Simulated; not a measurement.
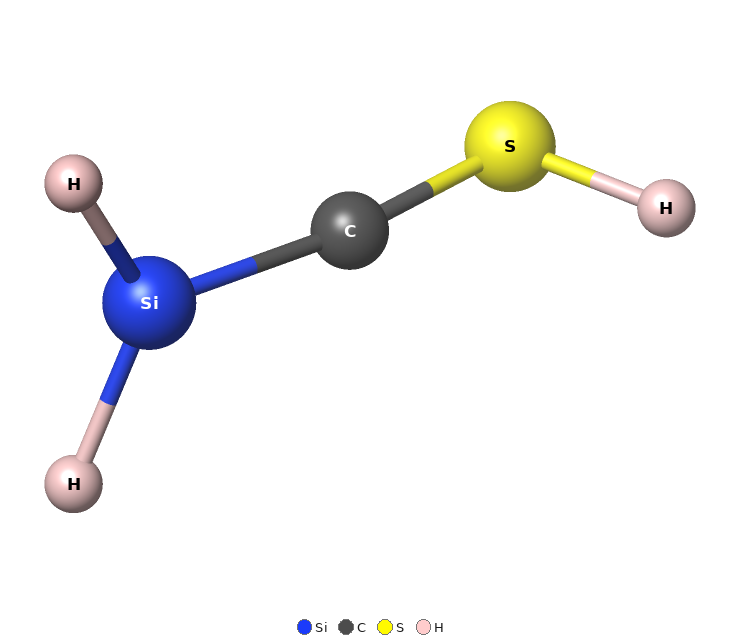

Charge +1, singlet. Computed geometry: PBE0-D4/def2-TZVP optimisation. No frequency run is at hand to confirm it as a minimum. Level of theory: RKS PBE0-D4/def2-TZVPP.

### Give the HOMO energy (Kohn–Sham orbital) at this level.

−12.82 eV.

### What is the HOMO–LUMO gap?

3.96 eV.

The PBE0-D4/def2-TZVPP run behind this (6 atoms in its input) took 4.6 s on 2 threads of Intel Xeon Platinum 8259CL. The host was shared, and the program was a development build.
